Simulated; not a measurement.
**VCoNi: density-of-states calculation (part 1 of 2)**

VCoNi (C2, 12 atoms in the cell), computed with DFT PBE, scalar-relativistic, plane waves, PAW, spin-polarised.

The structure was built on a prototype by a generator; it need not be a known phase. It belongs to a series of runs on one base structure; here: elements placed on the hcp lattice at random, relaxed. Figures and captions count atoms from 1; the log counts them from 0 in places.

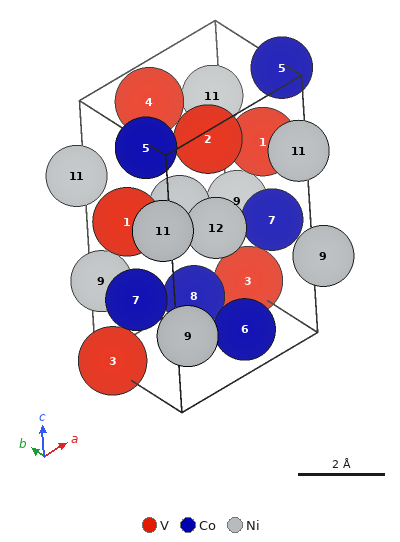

The structure as given in the input (spheres-only view of the cell of the calculation, seen slightly off an axis; atoms are numbered from 1 in the order of the input). An atom can appear more than once, as a periodic image.

Input file:
```yaml
crystal:
  lattice:
    - [3.79656, 2.191925, -0.04426]
    - [-0.051007, 4.390424, 4.093323]
    - [3.77673, -2.23935, 4.093285]
  atoms:
    - { symbol: V, position: [0.0609159416, 0.6215224448, 0.5906752675] }
    - { symbol: V, position: [0.5597834335, 0.4297564749, 0.7978092852] }
    - { symbol: V, position: [0.9435900207, 0.701104355, 0.0691461012] }
    - { symbol: V, position: [0.4424373581, 0.9082606324, 0.8774060173] }
    - { symbol: Co, position: [0.0439309225, 0.3068826851, 0.9510999881], spin: 0.2 }
    - { symbol: Co, position: [0.5556686196, 0.1237639534, 0.1239942973], spin: 0.76 }
    - { symbol: Co, position: [0.9477016361, 0.3749225175, 0.3751421519], spin: 0.76 }
    - { symbol: Co, position: [0.4594159791, 0.5478389761, 0.1920346767], spin: 0.2 }
    - { symbol: Ni, position: [0.0546206864, 0.9651298796, 0.2881263415] }
    - { symbol: Ni, position: [0.5388678657, 0.787613274, 0.467373464] }
    - { symbol: Ni, position: [0.9645023582, 0.0315431201, 0.7113073887] }
    - { symbol: Ni, position: [0.4487356925, 0.2108018296, 0.5337880031] }
basis:
  ecutwfc: 420
kpoints:
  mp_grid: { grid: [8, 6, 6] }
hamiltonian:
  xc: pbe
scf:
  occupations: { method: gaussian, width: 0.1 }
  lower_state_search: "off"
  n_extra_bands: 8
output:
  forces: true
  stress: true
  eigenvalues: true
  populations: true
  dos:
    method: { smearing: { sigma: 0.1, scheme: gaussian } }
    projected: true
    de: 0.02
  write_density: true
  write_potential: true
  elf: true
  volumetric_format: npy
magnetization:
  spin_polarized: true
```

Command:
```bash
dft run input.yaml --threads 4 --pin off --max-ram 9216MiB --backend cpu --events-out ev --progress --plain --runs-dir out
```

The program's output:
```
Warning: the band count 104 (scf.n_extra_bands) hosts the net moment |M| = 1.9200 μB (N_el = 192) but caps the reachable moment at 2·n_bands − N_el = 16.0000 μB, below the 117 bands that the automatic rule leaves for it — a moment growing past the seed, or the majority channel's smearing tail, pins there with fewer empty majority states than that count leaves; raise or omit scf.n_extra_bands unless the cap is intended
scf.n_extra_bands = 8 over 96 filled bands (N_el = 192.0): the run solves 104 bands
Engine: dft, aarch64-unknown-linux-gnu
Pseudopotentials: kind: paw
Pseudopotential: V, paw, valence charge 13, recommended cutoff 420 eV (normal), V.paw
Pseudopotential: Co, paw, valence charge 17, recommended cutoff 420 eV (normal), Co.paw
Pseudopotential: Ni, paw, valence charge 18, recommended cutoff 420 eV (normal), Ni.paw
Functional definition: PBE
  parameter kappa = 0.804
  parameter beta = 0.06672455060314922
  exchange = pbe_x(kappa = kappa, mu = beta*pi^2/3)
  correlation = pbe_c(beta = beta)
Crystal: 12 atoms, lattice volume = 138.102 Å³
Basis set: ecut = 420 eV, 2701 PW (Γ), exchange–correlation on 60×90×90 points (8 copies of the dense FFT grid, shifted against one another)
Bands: 104, of which v1, the nominal top of the filled ones, is band 96 counted from 1 (95 counted from 0)
Symmetry: 1 space group operations
Space group: P1 (ITA 1), of the structure as read, at distance tolerance 5.2e-5 Å
Magnetic group: BNS 1.1 (UNI 1), of the structure as read, at distance tolerance 5.2e-5 Å
k-points: 148 of 288 (time reversal used)
Non-local potential: V, projectors of the file, l = 0: 3, l = 1: 2, l = 2: 3, l = 3: 1
Non-local potential: Co, projectors of the file, l = 0: 3, l = 1: 2, l = 2: 3, l = 3: 1
Non-local potential: Ni, projectors of the file, l = 0: 3, l = 1: 2, l = 2: 3, l = 3: 1
PAW form: soft (Blöchl's): semilocal exchange-correlation on the pseudo side does not see the compensation charge
PAW one-centre angular grid: V, 590 points (default); XC on 64 Gauss nodes
PAW one-centre angular grid: Co, 590 points (default); XC on 64 Gauss nodes
PAW one-centre angular grid: Ni, 590 points (default); XC on 64 Gauss nodes
Initial density: superposition of atomic densities (chi_scale 0.1, normalization cell)
Starting moments: Σ|m| = 1.92 μB on 4 of 12 sites
Initial wavefunctions: pseudopotential atomic-orbital guess
Functional: x = pbe(κ = 0.804, μ = 0.2195149727645171), c = pbe(β = 0.06672455060314922)
SCF iter   1: F=—  HF=-55518.359291 eV  |F-HF|=—  |Δ(HF+E_count)|=         —  Δρ=8.84e-2 (↑7.91e-2 ↓8.84e-2)  dr2=5.26e1  dr2_m=2.72e-1  M=0.945 μB ∫|m|=1.290 μB  β_m=0.30  ethr=3.10e-3  ⟨swp⟩=3.3  Hψ=88897  notcnv=0
preconditioner: auto → Kerker (q_TF=auto, 2.882 Å⁻¹)  [metal: Δε(μ)=0.002 eV  Ē_g=3.403 eV  σ=0.100 eV  W_gap=0.01  n_scr=54 (ndim 8)  ℏωp=31.0 eV  f_vac=0.000  D(μ)=11.11/eV (n_scr^D=134)]
spin=Collinear: Kerker preconditioning applied to the charge; magnetization (m = ρ↑ − ρ↓) channel mixes plain (no charge-response kernel on spin).
SCF iter   2: F=—  HF=-55517.855640 eV  |F-HF|=—  |Δ(HF+E_count)|=   5.04e-1  Δρ=1.30e-1 (↑1.25e-1 ↓1.30e-1)  dr2=8.68e1  dr2_m=2.44e-2  M=1.449 μB ∫|m|=1.918 μB  β_m=1.00  ethr=3.10e-3  ⟨swp⟩=3.0  Hψ=59911  notcnv=0  defer=337
SCF iter   3: F=—  HF=-55514.945923 eV  |F-HF|=—  |Δ(HF+E_count)|=    2.91e0  Δρ=4.44e-2 (↑3.29e-2 ↓4.44e-2)  dr2=1.05e1  dr2_m=9.21e-2  M=1.004 μB ∫|m|=1.564 μB  β_m=0.30  ethr=3.10e-3  ⟨swp⟩=3.1  Hψ=82617  notcnv=0  defer=121
SCF iter   4: F=—  HF=-55514.559464 eV  |F-HF|=—  |Δ(HF+E_count)|=   3.86e-1  Δρ=3.78e-2 (↑3.44e-2 ↓3.78e-2)  dr2=5.69e0  dr2_m=1.50e-2  M=1.312 μB ∫|m|=1.963 μB  β_m=0.30  ethr=3.10e-3  ⟨swp⟩=3.2  Hψ=45320  notcnv=0  defer=109
SCF iter   5: F=—  HF=-55514.328699 eV  |F-HF|=—  |Δ(HF+E_count)|=   2.31e-1  Δρ=2.36e-2 (↑2.11e-2 ↓2.36e-2)  dr2=2.65e0  dr2_m=6.04e-3  M=1.260 μB ∫|m|=1.915 μB  β_m=0.30  ethr=2.96e-3  ⟨swp⟩=2.2  Hψ=39065  notcnv=0  defer=126
SCF iter   6: F=—  HF=-55514.283414 eV  |F-HF|=—  |Δ(HF+E_count)|=   4.53e-2  Δρ=1.92e-2 (↑1.47e-2 ↓1.92e-2)  dr2=2.06e0  dr2_m=9.93e-3  M=1.297 μB ∫|m|=2.017 μB  β_m=0.30  ethr=1.38e-3  ⟨swp⟩=2.4  Hψ=38175  notcnv=0  defer=121
SCF iter   7: F=—  HF=-55514.306494 eV  |F-HF|=—  |Δ(HF+E_count)|=   2.31e-2  Δρ=1.86e-2 (↑1.78e-2 ↓1.86e-2)  dr2=2.20e0  dr2_m=4.14e-3  M=1.207 μB ∫|m|=1.888 μB  β_m=0.30  ethr=1.07e-3  ⟨swp⟩=2.7  Hψ=42366  notcnv=0  defer=116
SCF iter   8: F=—  HF=-55514.218752 eV  |F-HF|=—  |Δ(HF+E_count)|=   8.77e-2  Δρ=7.90e-3 (↑7.90e-3 ↓7.66e-3)  dr2=3.33e-1  dr2_m=1.84e-3  M=1.253 μB ∫|m|=1.954 μB  β_m=1.00  ethr=1.07e-3  ⟨swp⟩=2.0  Hψ=34458  notcnv=0  defer=111
SCF iter   9: F=—  HF=-55514.204271 eV  |F-HF|=—  |Δ(HF+E_count)|=   1.45e-2  Δρ=3.91e-3 (↑3.23e-3 ↓3.91e-3)  dr2=8.11e-2  dr2_m=2.33e-3  M=1.297 μB ∫|m|=2.037 μB  β_m=1.00  ethr=1.73e-4  ⟨swp⟩=2.1  Hψ=41165  notcnv=0  defer=109
SCF iter  10: F=—  HF=-55514.198290 eV  |F-HF|=—  |Δ(HF+E_count)|=   5.98e-3  Δρ=1.32e-3 (↑1.15e-3 ↓1.32e-3)  dr2=6.08e-3  dr2_m=3.72e-4  M=1.310 μB ∫|m|=2.073 μB  β_m=1.00  ethr=4.22e-5  ⟨swp⟩=2.0  Hψ=39088  notcnv=0  defer=104
SCF iter  11: F=—  HF=-55514.199063 eV  |F-HF|=—  |Δ(HF+E_count)|=   7.73e-4  Δρ=1.21e-3 (↑5.28e-4 ↓1.21e-3)  dr2=2.16e-3  dr2_m=4.50e-4  M=1.331 μB ∫|m|=2.111 μB  β_m=1.00  ethr=3.17e-6  ⟨swp⟩=1.9  Hψ=33504  notcnv=0  defer=103
SCF iter  12: F=—  HF=-55514.199620 eV  |F-HF|=—  |Δ(HF+E_count)|=   5.57e-4  Δρ=1.13e-3 (↑4.90e-4 ↓1.13e-3)  dr2=2.09e-3  dr2_m=3.46e-4  M=1.349 μB ∫|m|=2.145 μB  β_m=1.00  ethr=1.12e-6  ⟨swp⟩=1.9  Hψ=31512  notcnv=0  defer=103
SCF iter  13: F=—  HF=-55514.200098 eV  |F-HF|=—  |Δ(HF+E_count)|=   4.78e-4  Δρ=9.18e-4 (↑8.54e-4 ↓9.18e-4)  dr2=2.94e-3  dr2_m=2.11e-4  M=1.362 μB ∫|m|=2.172 μB  β_m=0.30  ethr=1.09e-6  ⟨swp⟩=2.0  Hψ=40029  notcnv=0  defer=103
Mixer restart at iter 13: flushing history
spin-set hold released at iteration 13 (site moments contracting): the magnetisation degrees of freedom join the quasi-Newton model from the next iteration; the mixer history was flushed
SCF iter  14: F=—  HF=-55514.201083 eV  |F-HF|=—  |Δ(HF+E_count)|=   9.85e-4  Δρ=2.35e-3 (↑1.37e-3 ↓2.35e-3)  dr2=1.51e-2  dr2_m=8.85e-4  M=1.383 μB ∫|m|=2.203 μB  β_m=0.17  ethr=1.09e-6  ⟨swp⟩=2.0  Hψ=54209  notcnv=0  defer=103  recentre
SCF iter  15: F=—  HF=-55514.200681 eV  |F-HF|=—  |Δ(HF+E_count)|=   4.02e-4  Δρ=1.20e-3 (↑1.14e-3 ↓1.20e-3)  dr2=4.82e-3  dr2_m=4.60e-4  M=1.375 μB ∫|m|=2.193 μB  β_m=0.05  ethr=1.09e-6  ⟨swp⟩=2.0  Hψ=54553  notcnv=0  defer=103
SCF iter  16: F=—  HF=-55514.200786 eV  |F-HF|=—  |Δ(HF+E_count)|=   1.06e-4  Δρ=7.61e-4 (↑7.28e-4 ↓7.61e-4)  dr2=1.61e-4  dr2_m=6.57e-4  M=1.385 μB ∫|m|=2.209 μB  β_m=0.34  ethr=1.09e-6  ⟨swp⟩=1.9  Hψ=33905  notcnv=0  defer=103
SCF iter  17: F=—  HF=-55514.201166 eV  |F-HF|=—  |Δ(HF+E_count)|=   3.80e-4  Δρ=1.02e-3 (↑8.01e-4 ↓1.02e-3)  dr2=2.13e-4  dr2_m=1.03e-3  M=1.400 μB ∫|m|=2.235 μB  β_m=0.31  ethr=8.37e-8  ⟨swp⟩=2.0  Hψ=50856  notcnv=0  defer=103
SCF iter  18: F=—  HF=-55514.201631 eV  |F-HF|=—  |Δ(HF+E_count)|=   4.65e-4  Δρ=1.06e-3 (↑1.06e-3 ↓9.70e-4)  dr2=2.35e-4  dr2_m=1.25e-3  M=1.425 μB ∫|m|=2.280 μB  β_m=0.12  ethr=8.37e-8  ⟨swp⟩=2.0  Hψ=51219  notcnv=0  defer=103
SCF iter  19: F=—  HF=-55514.201912 eV  |F-HF|=—  |Δ(HF+E_count)|=   2.81e-4  Δρ=7.78e-4 (↑7.77e-4 ↓7.78e-4)  dr2=2.45e-4  dr2_m=7.19e-4  M=1.453 μB ∫|m|=2.333 μB  β_m=0.13  ethr=8.37e-8  ⟨swp⟩=2.0  Hψ=51693  notcnv=0  defer=103
SCF iter  20: F=—  HF=-55514.202371 eV  |F-HF|=—  |Δ(HF+E_count)|=   4.59e-4  Δρ=5.32e-4 (↑5.32e-4 ↓3.37e-4)  dr2=3.97e-4  dr2_m=1.36e-4  M=1.504 μB ∫|m|=2.435 μB  β_m=0.25  ethr=8.37e-8  ⟨swp⟩=2.0  Hψ=58214  notcnv=0  defer=103
SCF iter  21: F=—  HF=-55514.203271 eV  |F-HF|=—  |Δ(HF+E_count)|=   9.00e-4  Δρ=5.48e-4 (↑4.85e-4 ↓5.48e-4)  dr2=8.70e-4  dr2_m=1.15e-4  M=1.614 μB ∫|m|=2.649 μB  β_m=0.30  ethr=8.37e-8  ⟨swp⟩=2.8  Hψ=59123  notcnv=0  defer=103
SCF iter  22: F=—  HF=-55514.203325 eV  |F-HF|=—  |Δ(HF+E_count)|=   5.39e-5  Δρ=4.21e-4 (↑4.21e-4 ↓3.88e-4)  dr2=2.22e-4  dr2_m=1.47e-4  M=1.650 μB ∫|m|=2.723 μB  β_m=0.45  ethr=8.37e-8  ⟨swp⟩=2.0  Hψ=49389  notcnv=0  defer=103
SCF iter  23: F=—  HF=-55514.203368 eV  |F-HF|=—  |Δ(HF+E_count)|=   4.36e-5  Δρ=3.61e-4 (↑2.84e-4 ↓3.61e-4)  dr2=2.65e-4  dr2_m=7.87e-5  M=1.658 μB ∫|m|=2.747 μB  β_m=0.65  ethr=8.37e-8  ⟨swp⟩=2.0  Hψ=44393  notcnv=0  defer=103
SCF iter  24: F=—  HF=-55514.203439 eV  |F-HF|=—  |Δ(HF+E_count)|=   7.03e-5  Δρ=7.32e-4 (↑5.12e-4 ↓7.32e-4)  dr2=1.73e-3  dr2_m=5.69e-5  M=1.638 μB ∫|m|=2.722 μB  β_m=0.47  ethr=8.37e-8  ⟨swp⟩=2.0  Hψ=51521  notcnv=0  defer=103  recentre
SCF iter  25: F=—  HF=-55514.203400 eV  |F-HF|=—  |Δ(HF+E_count)|=   3.82e-5  Δρ=4.90e-4 (↑4.90e-4 ↓3.43e-4)  dr2=7.13e-4  dr2_m=4.03e-5  M=1.655 μB ∫|m|=2.754 μB  β_m=0.43  ethr=8.37e-8  ⟨swp⟩=2.0  Hψ=56186  notcnv=0  defer=103
SCF iter  26: F=—  HF=-55514.203391 eV  |F-HF|=—  |Δ(HF+E_count)|=   9.62e-6  Δρ=4.99e-4 (↑2.14e-4 ↓4.99e-4)  dr2=6.06e-4  dr2_m=4.73e-5  M=1.662 μB ∫|m|=2.768 μB  β_m=0.39  ethr=8.37e-8  ⟨swp⟩=2.0  Hψ=43943  notcnv=0  defer=103
SCF iter  27: F=—  HF=-55514.203384 eV  |F-HF|=—  |Δ(HF+E_count)|=   6.44e-6  Δρ=2.28e-4 (↑1.85e-4 ↓2.28e-4)  dr2=1.49e-4  dr2_m=1.90e-5  M=1.662 μB ∫|m|=2.784 μB  β_m=0.44  ethr=8.37e-8  ⟨swp⟩=2.0  Hψ=39948  notcnv=0  defer=103
SCF iter  28: F=—  HF=-55514.203394 eV  |F-HF|=—  |Δ(HF+E_count)|=   1.01e-5  Δρ=2.72e-4 (↑1.38e-4 ↓2.72e-4)  dr2=1.76e-4  dr2_m=1.35e-5  M=1.659 μB ∫|m|=2.789 μB  β_m=0.47  ethr=7.79e-8  ⟨swp⟩=2.0  Hψ=41518  notcnv=0  defer=103
SCF iter  29: F=—  HF=-55514.203429 eV  |F-HF|=—  |Δ(HF+E_count)|=   3.43e-5  Δρ=4.91e-4 (↑3.56e-4 ↓4.91e-4)  dr2=8.61e-4  dr2_m=1.28e-5  M=1.652 μB ∫|m|=2.784 μB  β_m=0.30  ethr=7.79e-8  ⟨swp⟩=2.0  Hψ=43230  notcnv=0  defer=103  recentre
SCF iter  30: F=—  HF=-55514.203391 eV  |F-HF|=—  |Δ(HF+E_count)|=   3.77e-5  Δρ=1.63e-4 (↑1.43e-4 ↓1.63e-4)  dr2=8.37e-5  dr2_m=6.89e-6  M=1.657 μB ∫|m|=2.792 μB  β_m=0.24  ethr=7.79e-8  ⟨swp⟩=2.0  Hψ=43332  notcnv=0  defer=103
SCF iter  31: F=—  HF=-55514.203410 eV  |F-HF|=—  |Δ(HF+E_count)|=   1.90e-5  Δρ=1.53e-4 (↑6.50e-5 ↓1.53e-4)  dr2=4.60e-5  dr2_m=6.42e-6  M=1.650 μB ∫|m|=2.787 μB  β_m=0.14  ethr=4.36e-8  ⟨swp⟩=2.0  Hψ=37135  notcnv=0  defer=103
SCF iter  32: F=—  HF=-55514.203410 eV  |F-HF|=—  |Δ(HF+E_count)|=   4.58e-8  Δρ=7.60e-5 (↑7.60e-5 ↓5.45e-5)  dr2=6.95e-6  dr2_m=3.62e-6  M=1.645 μB ∫|m|=2.781 μB  β_m=0.19  ethr=2.39e-8  ⟨swp⟩=2.0  Hψ=42233  notcnv=0  defer=103
SCF iter  33: F=—  HF=-55514.203410 eV  |F-HF|=—  |Δ(HF+E_count)|=   1.42e-7  Δρ=6.83e-5 (↑4.47e-5 ↓6.83e-5)  dr2=3.31e-6  dr2_m=3.37e-6  M=1.643 μB ∫|m|=2.779 μB  β_m=0.32  ethr=3.62e-9  ⟨swp⟩=2.0  Hψ=36965  notcnv=0  defer=103
SCF iter  34: F=—  HF=-55514.203410 eV  |F-HF|=—  |Δ(HF+E_count)|=   1.81e-7  Δρ=5.49e-5 (↑5.49e-5 ↓4.84e-5)  dr2=7.59e-6  dr2_m=1.48e-6  M=1.641 μB ∫|m|=2.776 μB  β_m=0.44  ethr=1.72e-9  ⟨swp⟩=2.0  Hψ=44097  notcnv=0  defer=103
SCF iter  35: F=—  HF=-55514.203411 eV  |F-HF|=—  |Δ(HF+E_count)|=   7.62e-7  Δρ=5.45e-5 (↑5.45e-5 ↓5.30e-5)  dr2=1.05e-5  dr2_m=7.20e-7  M=1.641 μB ∫|m|=2.775 μB  β_m=0.48  ethr=1.72e-9  ⟨swp⟩=2.0  Hψ=48702  notcnv=0  defer=103
SCF iter  36: F=—  HF=-55514.203412 eV  |F-HF|=—  |Δ(HF+E_count)|=   6.28e-7  Δρ=5.52e-5 (↑5.52e-5 ↓3.40e-5)  dr2=8.18e-6  dr2_m=8.29e-7  M=1.642 μB ∫|m|=2.777 μB  β_m=0.58  ethr=1.72e-9  ⟨swp⟩=2.0  Hψ=43649  notcnv=0  defer=103
SCF iter  37: F=—  HF=-55514.203412 eV  |F-HF|=—  |Δ(HF+E_count)|=   8.40e-7  Δρ=9.00e-5 (↑4.46e-5 ↓9.00e-5)  dr2=2.04e-5  dr2_m=1.25e-6  M=1.643 μB ∫|m|=2.779 μB  β_m=0.54  ethr=1.72e-9  ⟨swp⟩=2.0  Hψ=44135  notcnv=0  defer=103  recentre
SCF iter  38: F=—  HF=-55514.203413 eV  |F-HF|=—  |Δ(HF+E_count)|=   4.60e-7  Δρ=8.74e-5 (↑8.74e-5 ↓8.57e-5)  dr2=3.27e-5  dr2_m=8.44e-7  M=1.643 μB ∫|m|=2.779 μB  β_m=0.30  ethr=1.72e-9  ⟨swp⟩=2.0  Hψ=52288  notcnv=0  defer=103
SCF iter  39: F=—  HF=-55514.203414 eV  |F-HF|=—  |Δ(HF+E_count)|=   6.89e-7  Δρ=1.11e-4 (↑7.69e-5 ↓1.11e-4)  dr2=3.81e-5  dr2_m=1.19e-6  M=1.645 μB ∫|m|=2.783 μB  β_m=0.27  ethr=1.72e-9  ⟨swp⟩=2.0  Hψ=55236  notcnv=0  defer=103
SCF iter  40: F=—  HF=-55514.203412 eV  |F-HF|=—  |Δ(HF+E_count)|=   1.65e-6  Δρ=4.19e-5 (↑4.03e-5 ↓4.19e-5)  dr2=3.84e-6  dr2_m=1.16e-6  M=1.646 μB ∫|m|=2.785 μB  β_m=0.27  ethr=1.72e-9  ⟨swp⟩=2.0  Hψ=55910  notcnv=0  defer=103
SCF iter  41: F=—  HF=-55514.203412 eV  |F-HF|=—  |Δ(HF+E_count)|=   5.67e-8  Δρ=5.03e-5 (↑2.85e-5 ↓5.03e-5)  dr2=5.38e-6  dr2_m=8.37e-7  M=1.647 μB ∫|m|=2.788 μB  β_m=0.30  ethr=1.72e-9  ⟨swp⟩=2.0  Hψ=42125  notcnv=0  defer=103
SCF iter  42: F=—  HF=-55514.203412 eV  |F-HF|=—  |Δ(HF+E_count)|=   1.38e-7  Δρ=2.74e-5 (↑2.55e-5 ↓2.74e-5)  dr2=8.05e-7  dr2_m=6.84e-7  M=1.647 μB ∫|m|=2.786 μB  β_m=0.64  ethr=1.72e-9  ⟨swp⟩=2.0  Hψ=37990  notcnv=0  defer=103
SCF iter  43: F=—  HF=-55514.203412 eV  |F-HF|=—  |Δ(HF+E_count)|=   2.84e-7  Δρ=3.41e-5 (↑2.49e-5 ↓3.41e-5)  dr2=2.67e-6  dr2_m=5.78e-7  M=1.646 μB ∫|m|=2.786 μB  β_m=0.82  ethr=4.19e-10  ⟨swp⟩=2.0  Hψ=43434  notcnv=0  defer=103
SCF iter  44: F=—  HF=-55514.203415 eV  |F-HF|=—  |Δ(HF+E_count)|=   2.45e-6  Δρ=1.05e-4 (↑8.11e-5 ↓1.05e-4)  dr2=5.37e-5  dr2_m=5.48e-7  M=1.645 μB ∫|m|=2.787 μB  β_m=0.52  ethr=4.19e-10  ⟨swp⟩=2.9  Hψ=58792  notcnv=0  defer=103  recentre
SCF iter  45: F=—  HF=-55514.203414 eV  |F-HF|=—  |Δ(HF+E_count)|=   9.60e-7  Δρ=9.66e-5 (↑7.69e-5 ↓9.66e-5)  dr2=3.76e-5  dr2_m=3.06e-7  M=1.646 μB ∫|m|=2.788 μB  β_m=0.33  ethr=4.19e-10  ⟨swp⟩=2.6  Hψ=58796  notcnv=0  defer=103
SCF iter  46: F=—  HF=-55514.203413 eV  |F-HF|=—  |Δ(HF+E_count)|=   1.21e-6  Δρ=4.55e-5 (↑4.32e-5 ↓4.55e-5)  dr2=1.01e-5  dr2_m=4.56e-8  M=1.644 μB ∫|m|=2.786 μB  β_m=0.25  ethr=4.19e-10  ⟨swp⟩=2.0  Hψ=58221  notcnv=0  defer=103
SCF iter  47: F=—  HF=-55514.203412 eV  |F-HF|=—  |Δ(HF+E_count)|=   1.94e-7  Δρ=1.69e-5 (↑1.69e-5 ↓1.64e-5)  dr2=1.20e-6  dr2_m=3.20e-8  M=1.644 μB ∫|m|=2.787 μB  β_m=0.24  ethr=4.19e-10  ⟨swp⟩=2.0  Hψ=44286  notcnv=0  defer=103
SCF iter  48: F=—  HF=-55514.203413 eV  |F-HF|=—  |Δ(HF+E_count)|=   1.96e-7  Δρ=1.33e-5 (↑7.06e-6 ↓1.33e-5)  dr2=4.92e-7  dr2_m=2.38e-8  M=1.646 μB ∫|m|=2.790 μB  β_m=0.21  ethr=4.19e-10  ⟨swp⟩=2.0  Hψ=51122  notcnv=0  defer=103
SCF iter  49: F=—  HF=-55514.203413 eV  |F-HF|=—  |Δ(HF+E_count)|=   5.07e-9  Δρ=7.71e-6 (↑7.71e-6 ↓7.59e-6)  dr2=2.79e-7  dr2_m=4.65e-9  M=1.645 μB ∫|m|=2.790 μB  β_m=0.17  ethr=2.56e-10  ⟨swp⟩=2.0  Hψ=37425  notcnv=0  defer=103
SCF iter  50: F=-55514.203413 eV  HF=-55514.203413 eV  |F-HF|=2.86e-8  |Δ(HF+E_count)|=   7.82e-9  Δρ=4.64e-6 (↑2.70e-6 ↓4.64e-6)  dr2=4.19e-8  dr2_m=6.68e-9  M=1.646 μB ∫|m|=2.790 μB  ethr=5.21e-11  ⟨swp⟩=7.7  Hψ=194404  notcnv=0
the search or the solves at the SCF's close seem to have found levels that the self-consistency loop had missed (the run counts 1). By its estimate they hold under 1e-12 electrons; where the run keeps them, the occupations were computed again with them
SCF 1 converged in 50 iterations: F = -55514.203413 eV  dr2 = 4.19e-8
  greatest PAW one-centre occupation: 1.000 electrons in one spin orbital (limit 2), on the Ni atom at site 11 (counted from 0), in its partial waves of l = 1
```

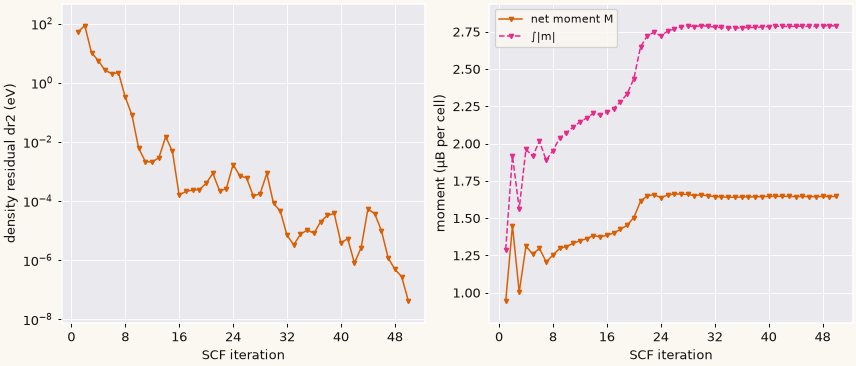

Convergence of the self-consistent field: density residual dr2 and magnetic moment against the SCF iteration. The residual falls unevenly and jumps up by a factor of two or more 8 times on the way down. The net moment goes from 0.9 to 1.6 μB per cell.

Run time: a run of the PBE single point behind this (12 atoms in its input) needed 14 min on 4 threads of Arm Neoverse V1, with a peak memory of 2.9 GiB. The machine was shared with other jobs. The program was a development build.
